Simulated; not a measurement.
# ZrWS3: what a guessed cell relaxes into

Aim: relax a trial structure of ZrWS3 and see where it ends.

Program: an electronic-structure code. Level of theory: DFT PBE, scalar-relativistic, plane waves, PAW. These are calculated values, not measurements.

1 further run of the same task is left out (set aside as unsound or not needed).

**1. Starting point**

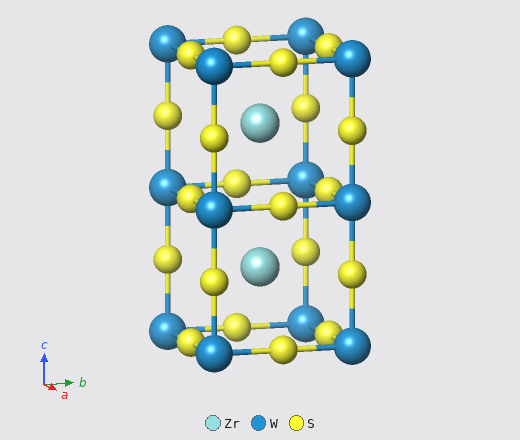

Start, viewed slightly off an axis; zirconium light teal, tungsten blue, sulfur yellow. 1×1×2 cells are drawn. Atoms on the faces are drawn again on the opposite ones.

Structure file:

```cif
data_structure
_symmetry_space_group_name_H-M 'Pm-3m'
_symmetry_Int_Tables_number 221
_cell_length_a 5.0015
_cell_length_b 5.0015
_cell_length_c 5.0015
_cell_angle_alpha 90.000
_cell_angle_beta 90.000
_cell_angle_gamma 90.000
_cell_volume 125.11
loop_
_atom_site_label
_atom_site_type_symbol
_atom_site_symmetry_multiplicity
_atom_site_Wyckoff_symbol
_atom_site_fract_x
_atom_site_fract_y
_atom_site_fract_z
_atom_site_occupancy
Zr1 Zr 1 b 0.50000 0.50000 0.50000 1
W1 W 1 a 0.00000 0.00000 0.00000 1
S1 S 3 d 0.50000 0.00000 0.00000 1
```

The cell is invented: random cell by space group and Wyckoff sites (Pm-3m, No. 221). Its size is a rough estimate.

**2. The guess as it stands, on a coarse mesh**

input.yaml

```yaml
crystal:
  lattice:
    - [5.00150922, 0.0, 0.0]
    - [0.0, 5.00150922, 0.0]
    - [0.0, 0.0, 5.00150922]
  atoms:
    - { symbol: Zr, position: [0.5, 0.5, 0.5] }
    - { symbol: W, position: [0.0, 0.0, 0.0] }
    - { symbol: S, position: [0.5, 0.0, 0.0] }
    - { symbol: S, position: [0.0, 0.5, 0.0] }
    - { symbol: S, position: [0.0, 0.0, 0.5] }
basis:
  ecutwfc: 420
kpoints:
  mp_grid: { grid: [4, 4, 4] }
hamiltonian:
  xc: pbe
scf:
  occupations: { method: gaussian, width: 0.1 }
  lower_state_search: "off"
output:
  forces: true
  stress: true
  eigenvalues: true
```

Command:

```
$ dft run input.yaml --threads 1 --pin off --max-ram 2560MiB --backend cpu --events-out ev --progress --plain --runs-dir out
```

Standard output (excerpt; [...] marks lines left out):

```text
[...]
SCF converged after 8 iterations
Free energy (F): -17273.013658 eV
[...]
E sigma→0 (E₀):  -17272.989227 eV
Entropy (-TS):   -0.048863 eV (-9.773 meV/atom)
Fermi energy:    8.369088 eV
[...]
--- Forces (eV/Å), atoms counted from 1 ---
  atom   1  Zr     0.00000000    -0.00000000     0.00000000
  atom   2  W     -0.00000000     0.00000000     0.00000000
  atom   3  S     -0.00000000    -0.00000000    -0.00000000
  atom   4  S      0.00000000    -0.00000000     0.00000000
  atom   5  S      0.00000000    -0.00000000     0.00000000
[...]
--- Stress (GPa, compression-positive) ---
      -15.715534      -0.000000       0.000000
        0.000000     -15.715534       0.000000
        0.000000       0.000000     -15.715534
  P = ⅓ Tr σ = -15.7155 GPa (-157.155 kbar)
--- Band table (eV; the first three rows and the last of 10) ---
  k-point 0: bands = ["-66.7033", "-42.8447", "-30.8954", "-30.8954", "-30.8954", "-20.7571", "-20.7571", "-20.7571", "-5.6989", "-4.4210", "-4.4210", "3.7266", "3.7266", "3.7266", "6.1317", "6.1317", "6.1317", "6.6253", "6.6253", "6.6253", "6.7989", "6.7989", "6.7989", "7.8118", [...]
[...]
```

It took 2.4 s on 1 thread of Arm Neoverse V2, shared host; peak memory 0.38 GiB.

From the probe: pressure -15.7 GPa, largest force 0.00 eV/Å, gap on this mesh none (metal). A cheap, loose relaxation comes first.

**3. Rough relaxation on the coarse mesh**

input.yaml, as its differences from that of step 2:

```diff
@@ -24 +24,9 @@
   eigenvalues: true
+  populations: true
+magnetization:
+  spin_polarized: true
+relax:
+  adjacent_minimum: "off"
+  f_tol: 0.04
+  max_steps: 70
+  cell: { stress_tol: 0.4 }
```

Command:

```
$ dft run input.yaml --threads 1 --pin off --max-ram 2560MiB --backend cpu --events-out ev --progress --plain --runs-dir out
```

Standard output:

```text
Warning: RAYON_NUM_THREADS=1 ignored (pool sized by the plan → 1); use --threads N
band count auto-derived: 30 (N_el = 44.0; filled up to band 22; 27 by the electrons, moments and atoms)
Engine: dft, aarch64-unknown-linux-gnu
Pseudopotentials: kind: paw
Pseudopotential: Zr, paw, valence charge 12, recommended cutoff 420 eV (normal), Zr.paw
Pseudopotential: W, paw, valence charge 14, recommended cutoff 420 eV (normal), W.paw
Pseudopotential: S, paw, valence charge 6, recommended cutoff 420 eV (normal), S.paw
Functional definition: PBE
  parameter kappa = 0.804
  parameter beta = 0.06672455060314922
  exchange = pbe_x(kappa = kappa, mu = beta*pi^2/3)
  correlation = pbe_c(beta = beta)
Crystal: 5 atoms, lattice volume = 125.113 Å³
Basis set: ecut = 420 eV, 2469 PW (Γ), exchange–correlation on 72×72×72 points (8 copies of the dense FFT grid, shifted against one another)
Bands: 30, of which v1, the nominal top of the filled ones, is band 22 counted from 1 (21 counted from 0)
Symmetry: 48 space group operations
Space group: Pm-3m (ITA 221), of the structure as read, at distance tolerance 5.0e-5 Å
k-points: 10 of 64
Non-local potential: Zr, projectors of the file, l = 0: 3, l = 1: 2, l = 2: 2, l = 3: 2
Non-local potential: W, projectors of the file, l = 0: 3, l = 1: 2, l = 2: 2, l = 3: 1
Non-local potential: S, projectors of the file, l = 0: 2, l = 1: 2, l = 2: 2
PAW form: soft (Blöchl's): semilocal exchange-correlation on the pseudo side does not see the compensation charge
PAW one-centre angular grid: Zr, 590 points (default); XC on 64 Gauss nodes
PAW one-centre angular grid: W, 590 points (default); XC on 64 Gauss nodes
PAW one-centre angular grid: S, 110 points (default); XC on 64 Gauss nodes
Initial density: superposition of atomic densities (chi_scale 0.1, normalization cell, long waves kept (reshape's long-wave potential 0.00 eV rms))
Initial wavefunctions: pseudopotential atomic-orbital guess
Functional: x = pbe(κ = 0.804, μ = 0.2195149727645171), c = pbe(β = 0.06672455060314922)
SCF iter   1: F=—  HF=-17277.532715 eV  |F-HF|=—  |Δ(HF+E_count)|=         —  Δρ=5.69e-2 (↑5.69e-2 ↓5.69e-2)  dr2=5.54e1  dr2_m=0.00e0  M=0.000 μB ∫|m|=0.000 μB  β_m=0.30  ethr=3.10e-3  ⟨swp⟩=5.6  Hψ=1180  notcnv=0
preconditioner: auto → Resta (q_TF=auto, 2.292 Å⁻¹)  ε∞=8.9  [insulator: Δε(μ)=0.123 eV  Ē_g=6.241 eV  σ=0.100 eV  W_gap=0.58  n_scr=26 (ndim 8)  ℏωp=17.6 eV  f_vac=0.000  D(μ)=6.93/eV (n_scr^D=80)  ε∞_Penn≈8.9]
spin=Collinear: Resta preconditioning applied to the charge; magnetization (m = ρ↑ − ρ↓) channel mixes plain (no charge-response kernel on spin).
SCF iter   2: F=—  HF=-17274.335989 eV  |F-HF|=—  |Δ(HF+E_count)|=    3.20e0  Δρ=2.74e-2 (↑2.74e-2 ↓2.74e-2)  dr2=1.50e1  dr2_m=0.00e0  M=0.000 μB ∫|m|=0.000 μB  β_m=0.25  ethr=3.10e-3  ⟨swp⟩=3.3  Hψ=718  notcnv=0  defer=11
preconditioner: auto → Kerker (q_TF=auto, 2.292 Å⁻¹)  [metal: Δε(μ)=0.089 eV  Ē_g=6.823 eV  σ=0.100 eV  W_gap=0.43  n_scr=26 (ndim 8)  ℏωp=17.6 eV  f_vac=0.000  D(μ)=4.52/eV (n_scr^D=32)]
spin=Collinear: Kerker preconditioning applied to the charge; magnetization (m = ρ↑ − ρ↓) channel mixes plain (no charge-response kernel on spin).
SCF iter   3: F=—  HF=-17273.075171 eV  |F-HF|=—  |Δ(HF+E_count)|=    1.26e0  Δρ=1.04e-2 (↑1.04e-2 ↓1.04e-2)  dr2=1.32e0  dr2_m=0.00e0  M=0.000 μB ∫|m|=0.000 μB  β_m=0.63  ethr=3.10e-3  ⟨swp⟩=2.3  Hψ=464  notcnv=0  defer=11
SCF iter   4: F=—  HF=-17273.184964 eV  |F-HF|=—  |Δ(HF+E_count)|=   1.10e-1  Δρ=1.58e-2 (↑1.58e-2 ↓1.58e-2)  dr2=4.16e0  dr2_m=0.00e0  M=0.000 μB ∫|m|=0.000 μB  β_m=0.55  ethr=2.99e-3  ⟨swp⟩=2.2  Hψ=478  notcnv=0  defer=10  recentre
SCF iter   5: F=—  HF=-17266.993138 eV  |F-HF|=—  |Δ(HF+E_count)|=    6.19e0  Δρ=6.90e-2 (↑6.90e-2 ↓4.61e-2)  dr2=1.01e1  dr2_m=3.22e0  M=7.951 μB ∫|m|=7.952 μB  ethr=2.99e-3  ⟨swp⟩=2.0  Hψ=400  notcnv=0  defer=8
Mixer restart at iter 5: flushing history
SCF iter   6: F=—  HF=-17272.621061 eV  |F-HF|=—  |Δ(HF+E_count)|=         —  Δρ=3.08e-2 (↑3.08e-2 ↓3.00e-2)  dr2=4.45e0  dr2_m=7.61e-1  M=3.646 μB ∫|m|=3.751 μB  β_m=0.55  ethr=2.99e-3  ⟨swp⟩=3.7  Hψ=1469  notcnv=0  defer=13
SCF iter   7: F=—  HF=-17273.449521 eV  |F-HF|=—  |Δ(HF+E_count)|=   8.28e-1  Δρ=5.19e-2 (↑5.19e-2 ↓1.93e-2)  dr2=1.12e1  dr2_m=1.05e0  M=2.884 μB ∫|m|=2.904 μB  β_m=0.29  ethr=2.99e-3  ⟨swp⟩=2.7  Hψ=1067  notcnv=0  defer=44  recentre
SCF iter   8: F=—  HF=-17272.955020 eV  |F-HF|=—  |Δ(HF+E_count)|=   4.95e-1  Δρ=1.97e-2 (↑1.86e-2 ↓1.97e-2)  dr2=1.68e0  dr2_m=3.12e-1  M=3.625 μB ∫|m|=3.689 μB  β_m=0.28  ethr=2.99e-3  ⟨swp⟩=2.5  Hψ=1014  notcnv=0  defer=33
SCF iter   9: F=—  HF=-17273.138846 eV  |F-HF|=—  |Δ(HF+E_count)|=   1.84e-1  Δρ=9.30e-3 (↑7.20e-3 ↓9.30e-3)  dr2=5.54e-2  dr2_m=7.45e-2  M=3.623 μB ∫|m|=3.663 μB  β_m=0.45  ethr=2.99e-3  ⟨swp⟩=5.6  Hψ=4199  notcnv=0  defer=13
automatic band count: the SCF goes on with 38 bands, as 30 were too few: the levels above may hold too much charge
SCF iter  10: F=—  HF=-17273.240044 eV  |F-HF|=—  |Δ(HF+E_count)|=   1.01e-1  Δρ=6.08e-3 (↑6.08e-3 ↓1.66e-3)  dr2=1.63e-1  dr2_m=1.28e-2  M=3.493 μB ∫|m|=3.591 μB  β_m=0.45  ethr=1.26e-4  ⟨swp⟩=2.2  Hψ=1380  notcnv=0  defer=83
SCF iter  11: F=—  HF=-17273.236508 eV  |F-HF|=—  |Δ(HF+E_count)|=   3.54e-3  Δρ=7.10e-4 (↑7.10e-4 ↓4.63e-4)  dr2=6.07e-4  dr2_m=2.99e-4  M=3.566 μB ∫|m|=3.715 μB  β_m=0.73  ethr=1.26e-4  ⟨swp⟩=1.3  Hψ=637  notcnv=0  defer=83
SCF iter  12: F=—  HF=-17273.236871 eV  |F-HF|=—  |Δ(HF+E_count)|=   3.62e-4  Δρ=2.91e-4 (↑2.91e-4 ↓1.85e-4)  dr2=2.38e-4  dr2_m=4.93e-5  M=3.564 μB ∫|m|=3.722 μB  β_m=0.74  ethr=1.38e-6  ⟨swp⟩=2.0  Hψ=1052  notcnv=0  defer=83
SCF iter  13: F=—  HF=-17273.236926 eV  |F-HF|=—  |Δ(HF+E_count)|=   5.56e-5  Δρ=1.22e-4 (↑1.22e-4 ↓8.25e-5)  dr2=2.19e-5  dr2_m=9.93e-6  M=3.569 μB ∫|m|=3.734 μB  β_m=0.87  ethr=5.41e-7  ⟨swp⟩=1.9  Hψ=725  notcnv=0  defer=83
SCF iter  14: F=—  HF=-17273.236869 eV  |F-HF|=—  |Δ(HF+E_count)|=   5.72e-5  Δρ=7.61e-5 (↑7.61e-5 ↓4.96e-5)  dr2=3.78e-5  dr2_m=2.44e-6  M=3.573 μB ∫|m|=3.742 μB  β_m=0.87  ethr=4.98e-8  ⟨swp⟩=2.2  Hψ=885  notcnv=0  defer=87
SCF iter  15: F=—  HF=-17273.236872 eV  |F-HF|=—  |Δ(HF+E_count)|=   3.02e-6  Δρ=3.51e-5 (↑3.51e-5 ↓2.37e-5)  dr2=6.89e-6  dr2_m=5.75e-7  M=3.574 μB ∫|m|=3.744 μB  β_m=0.93  ethr=4.98e-8  ⟨swp⟩=1.2  Hψ=632  notcnv=0  defer=87
iter 16 did not close the SCF: its close was put off for a magnetic moment that had not settled (scf_convergence_deferred on its scf_iter line)
SCF iter  16: F=-17273.236873 eV  HF=-17273.236873 eV  |F-HF|=1.47e-8  |Δ(HF+E_count)|=   1.49e-6  Δρ=4.62e-6 (↑4.62e-6 ↓2.37e-6)  dr2=3.34e-8  dr2_m=8.38e-9  M=3.575 μB ∫|m|=3.746 μB  β_m=0.97  ethr=2.27e-10  ⟨swp⟩=9.1  Hψ=3968  notcnv=0
iter 17 did not close the SCF: its close was put off until two iterations running show no level that it waits for move by more than its bar (scf_convergence_deferred on its scf_iter line)
SCF iter  17: F=-17273.236873 eV  HF=-17273.236873 eV  |F-HF|=8.73e-11  |Δ(HF+E_count)|=   3.62e-8  Δρ=8.59e-7 (↑8.59e-7 ↓7.18e-7)  dr2=3.16e-9  dr2_m=2.23e-10  M=3.575 μB ∫|m|=3.746 μB  β_m=0.98  ethr=7.60e-11  ⟨swp⟩=2.5  Hψ=2019  notcnv=0
SCF iter  18: F=-17273.236873 eV  HF=-17273.236873 eV  |F-HF|=2.80e-10  |Δ(HF+E_count)|=   1.39e-9  Δρ=3.90e-7 (↑3.90e-7 ↓1.99e-7)  dr2=6.67e-10  dr2_m=3.82e-11  M=3.575 μB ∫|m|=3.746 μB  ethr=7.19e-12  ⟨swp⟩=1.2  Hψ=1823  notcnv=0
SCF 1 converged in 18 iterations: F = -17273.236873 eV  dr2 = 6.67e-10
relax step   1: F+E_penalty+E_count = -17273.23687346 eV  Δ(F+E_penalty+E_count) = +0.000e0 eV  max|allowed force component| = 1.266e-29 eV/Å  Δτ_max = 0.0000 Å  P = -13.286 GPa  Ω = 125.113 Å³  (18 SCF iters, dr2 threshold 1.00e-7 eV, accepted)
[... 26 lines left out ...]
relax step   2: F+E_penalty+E_count = -17274.42017198 eV  Δ(F+E_penalty+E_count) = -1.183e0 eV  max|allowed force component| = 6.363e-30 eV/Å  Δτ_max = 0.0000 Å  P = -6.717 GPa  Ω = 107.693 Å³  energy of the carried Pulay correction = +1.648e-3 eV  (15 SCF iters, dr2 threshold 5.00e-7 eV, accepted)
[... 24 lines left out ...]
relax step   3: F+E_penalty+E_count = -17274.43884506 eV  Δ(F+E_penalty+E_count) = -1.867e-2 eV  max|allowed force component| = 3.056e-29 eV/Å  Δτ_max = 0.0000 Å  P = +7.944 GPa  Ω = 94.326 Å³  energy of the carried Pulay correction = +3.091e-3 eV  (13 SCF iters, dr2 threshold 5.00e-7 eV, accepted)
[... 18 lines left out ...]
relax step   4: F+E_penalty+E_count = -17274.58380246 eV  Δ(F+E_penalty+E_count) = -1.450e-1 eV  max|allowed force component| = 3.484e-30 eV/Å  Δτ_max = 0.0000 Å  P = -0.007 GPa  Ω = 100.435 Å³  energy of the carried Pulay correction = +2.411e-3 eV  (10 SCF iters, dr2 threshold 5.00e-7 eV, accepted)
[... 12 lines left out ...]
relax step   5: F+E_penalty+E_count = -17274.58185693 eV  Δ(F+E_penalty+E_count) = +1.946e-3 eV  max|allowed force component| = 5.009e-30 eV/Å  Δτ_max = 0.0000 Å  P = -0.014 GPa  Ω = 100.435 Å³  stress off target by 1.41e-2 GPa  SCF on the basis re-selected at this cell (its energy is not comparable with the rows above)  (6 SCF iters)
basis re-selected at this cell: Δ(F+E_penalty+E_count) = +1.946e-3 eV, ΔP = -0.007 GPa vs the last step (what re-selecting the basis moved, of the pressure what is left beyond the Pulay correction that the steps carried, after the strain that the cell walked since its last selection, with what the two solves' SCF thresholds leave and, on support functions, any second-order correction that the steps lacked; it is no measure of the basis error at this ecutwfc). The dense FFT grid was sized anew with the basis: this SCF ran on 32×32×32 points, the steps before it on 36×36×36, so part of this shift can come from that change (see relax.cell in the input reference). This SCF's stress stands 1.41e-2 GPa from its target on what of the cell is left free (relax.cell.stress_tol is 4.00e-1 GPa) and its largest allowed force component is 5.01e-30 eV/Å (relax.f_tol is 4.00e-2 eV/Å): within both
SCF converged after 6 iterations
Magnetization: 0.9554 μB (22.4777 up, 21.5223 down)
Absolute magnetization: 1.3132 μB (∫|ρ↑−ρ↓|, with the PAW one-centre terms)
Spin contamination: 0.0914 ħ² per cell (⟨S²⟩ above its minimum at these occupations)
Per-site moments (μB) at R_I (Å): [(0.8578207083717884, 1.3558261609281503), (-0.012919081539610874, 0.9587138725024182), (-0.038384961317067284, 0.9587138725024182), (-0.03838496131706734, 0.9587138725024182), (-0.03838496131706742, 0.9587138725024182)]
Free energy (F): -17274.581857 eV
Harris-Foulkes:  -17274.581857 eV  (|F-HF|=5.82e-11)
Internal energy: -17274.556559 eV  (E = F + TS)
E sigma→0 (E₀):  -17274.569208 eV
Entropy (-TS):   -0.025298 eV (-5.060 meV/atom)
Fermi energy:    11.435748 eV
--- Per-component energies (eV) ---
  E_band       = -322.485700
  E_kinetic    = 1105.100271
  E_local      = -2245.767504  (includes V_loc(G=0)·N_el)
  E_nonlocal   = 167.780301
  E_hartree    = 780.978039
  E_xc         = -718.618056
  E_vxc        = -690.417109  (∫ρ·V_xc dr)
  E_paw        = -13318.274407  (= ΣΔE_a)
  E_vpaw       = -221.137705  (= ΣTr[D̂ρ^β])
  E_aug_tail   = -0.000026  (compensation charges beyond the density's cutoff)
  E_ewald      = -3045.755178
  E_smearing   = -0.025298  (= −TS)
  E_closure    = -0.000000  (closes the sum)
  Σ components = -17274.581857   (vs F -17274.581857, Δ=0.00e0)
--- Forces (eV/Å), atoms counted from 1 ---
  atom   1  Zr    -0.00000000    -0.00000000    -0.00000000
  atom   2  W      0.00000000    -0.00000000     0.00000000
  atom   3  S      0.00000000     0.00000000     0.00000000
  atom   4  S      0.00000000     0.00000000     0.00000000
  atom   5  S      0.00000000    -0.00000000    -0.00000000
  max |Σ_I F_I| component: 6.51e-30 eV/Å
--- Stress (GPa, compression-positive) ---
       -0.014137       0.000000       0.000000
        0.000000      -0.014137       0.000000
        0.000000       0.000000      -0.014137
  P = ⅓ Tr σ = -0.0141 GPa (-0.141 kbar)
--- Band table (eV; the first three rows and the last of 20) ---
  k-point 0 ↑: bands = ["-63.3224", "-39.6181", "-27.6716", "-27.6716", "-27.6716", "-17.5981", "-17.5981", "-17.5981", "-3.8825", "-2.0721", "-2.0721", "6.0064", "6.0064", "6.0064", "8.7753", "8.7753", "8.7753", "9.1394", "9.1394", "9.1394", "9.7203", "9.7203", "9.7203", "10.2931", "10.2931", "11.1272", "11.6850", "11.6850", "11.6850", "12.5528", "12.5528", "15.9446", "18.5181", "18.5181", "20.7692", "20.7692", "20.7692", "22.1093"]
[... 3 lines left out ...]
--- Relaxed structure (4 steps of the walk, 4 accepted, 1 SCFs on fresh bases) ---
  F+E_penalty+E_count = -17274.58185693 eV   max|allowed force component| = 5.009e-30 eV/Å   (the final SCF, on the basis selected at the relaxed cell)
  cell:  # Å, volume = 100.4350 Å³
    - [4.64830968486021, 4.813320228199037e-33, 3.5950692295228405e-33]
    - [4.813320228199037e-33, 4.64830968486021, 0.0]
    - [-5.135813185032627e-34, 0.0, 4.64830968486021]
  atoms:
    - { symbol: Zr, position: [0.5, 0.5, 0.5] }
    - { symbol: W, position: [6.498052164235228e-36, 3.6100289801494566e-36, 4.813371973467773e-37] }
    - { symbol: S, position: [0.5, 6.01671496690491e-36, 5.6958235019989994e-36] }
    - { symbol: S, position: [-4.733149107249024e-36, 0.5, 8.824515284791239e-37] }
    - { symbol: S, position: [-4.7331491072472065e-36, -2.005571655632256e-36, 0.5] }
--- Löwdin populations: 5 sites ---
  site symbol       q [e]    m [muB]
     0     Zr     11.1836     1.1547
     1      W     13.6522    -0.0217
     2      S      6.2892    -0.0622
     3      S      6.2892    -0.0622
     4      S      6.2892    -0.0622
  spilling = 0.006742 (of n_electrons = 44.000000)
```

Run time: 34 s. Hardware: 1 thread of Arm Neoverse V2, shared host; peak memory 0.44 GiB.

Relaxation path:

```
step  E - E(step 1) (eV/cell)  largest force component (eV/Å)  pressure (GPa)  volume (Å³)
   1                   0.0000                          0.0000          -13.29       125.11
   2                  -1.1833                          0.0000           -6.72       107.69
   3                  -1.2020                          0.0000            7.94        94.33
   4                  -1.3469                          0.0000           -0.01       100.44
   5                  -1.3450                          0.0000           -0.01       100.44
```

Step 1 is the start. Step 5 repeats the geometry before it on a plane-wave basis chosen anew for that cell, so its energy need not be comparable with the rows above.

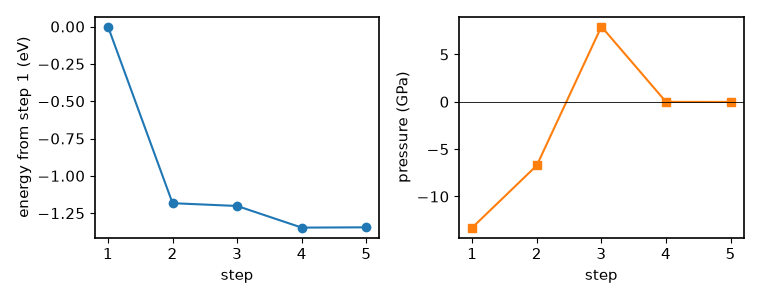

Energy and pressure along the relaxation.

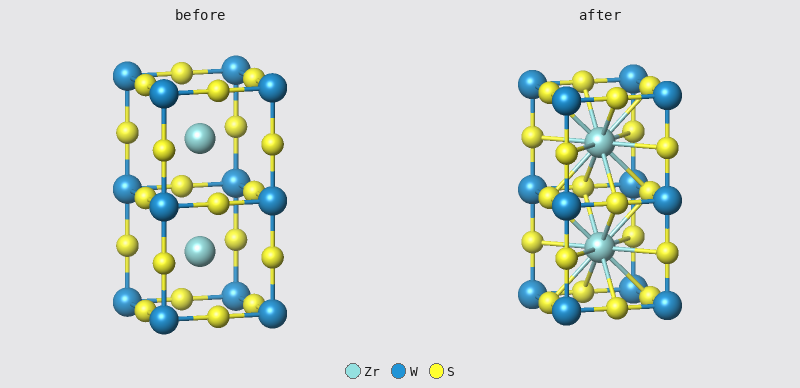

Before and after, at one scale.

|  | before | after | change |
| --- | --- | --- | --- |
| a (Å) | 5.002 | 4.648 | -7.1 % |
| b (Å) | 5.002 | 4.648 | -7.1 % |
| c (Å) | 5.002 | 4.648 | -7.1 % |
| volume (Å³/atom) | 25.02 | 20.09 | -19.7 % |
| shortest distance (Å) | 2.501 | 2.324 | -7.1 % |
| space group (0.01 Å) | Pm-3m | Pm-3m | same |

Forces and stress were held to the start's 48 operations: a distortion of lower symmetry was not tested.

By site:

```tsv
atom	moment in the atom's sphere (μB)	Löwdin electrons
Zr1	0.86	11.18
W2	-0.01	13.65
S3	-0.04	6.29
S4	-0.04	6.29
S5	-0.04	6.29
```

The Löwdin counts miss 0.30 of the 44 electrons, which the atomic orbitals do not span, so they are no charges.

(Part 1 of 2 ends here.)
